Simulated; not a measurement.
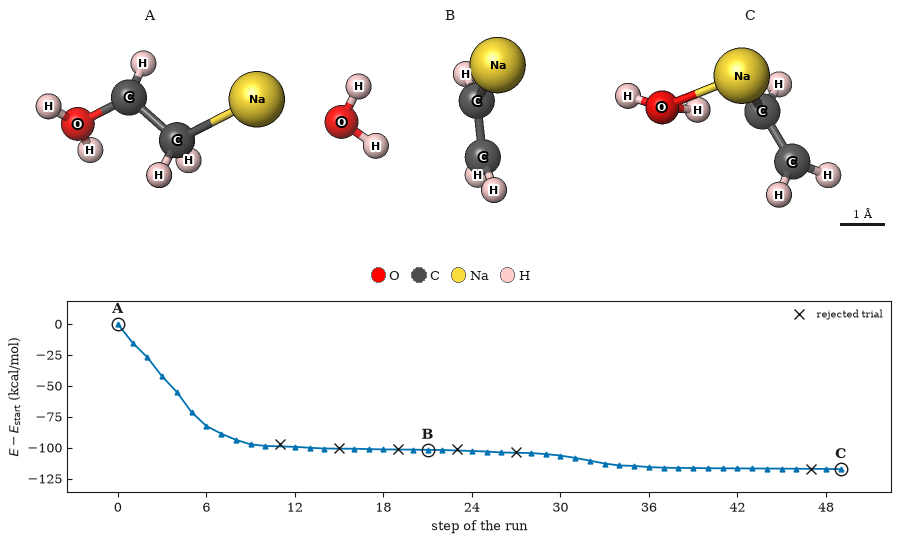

Frames of a relaxation of C$_{2}$H$_{5}$NaO, marked on the history of the run. The picture is a ball-and-stick view, seen at a tilt.

The run was meant to prepare an end point of a later path (hydrogen shift) calculation, from a guessed geometry; whether the relaxed structure still is that end point isn't judged here.

Level of theory: RKS PBE0-D4/6-31G*. Settings: no spin polarisation; force threshold 0.02 eV/Å; at most 50 steps.

### What happens along the run?

The relaxation stopped without meeting its thresholds, so the last structure isn't shown to be converged. It used up its limit of 50 steps. The largest move after the best rigid fit is that of the Na atom, 2.72 Å. Largest moves by element: Na 2.72 Å, H 1.59 Å, O 1.41 Å, C 1.03 Å. Near-neighbour distances that change, for instance: H–Na 4.773 → 2.022 Å, Na–O 4.575 → 2.146 Å, H–Na 4.976 → 2.980 Å, C–O 1.433 → 2.684 Å. New bonds form, among them: C–Na (3.24 → 2.40 Å), Na–O (4.57 → 2.15 Å). Bonds break, among them: C–Na (2.34 → 3.10 Å), C–O (1.43 → 2.68 Å). Among the angles between lasting bonds that change: H–O–H 153.7° → 107.0°, C–C–H 107.6° → 125.1°, C–C–H 107.6° → 121.2°. The energy falls by 117.4 kcal/mol in 43 accepted moves (49 points after the start). Largest force component: 4.3 eV/Å at the start, 0.39 eV/Å at the end. The line search rejected the trial steps at points 11, 15, 19, 23, 27, 47 of the run, counted from 0. The run took 3.7 min on 1 thread of Intel(R) Xeon(R) Processor @ 2.70GHz, on a shared host, peak memory 0.17 GiB. From step 0 to 21: the Na atom moves most (1.75 Å), energy −101.8 kcal/mol. From step 21 to 49: the Na atom moves most (1.41 Å), energy −15.6 kcal/mol.
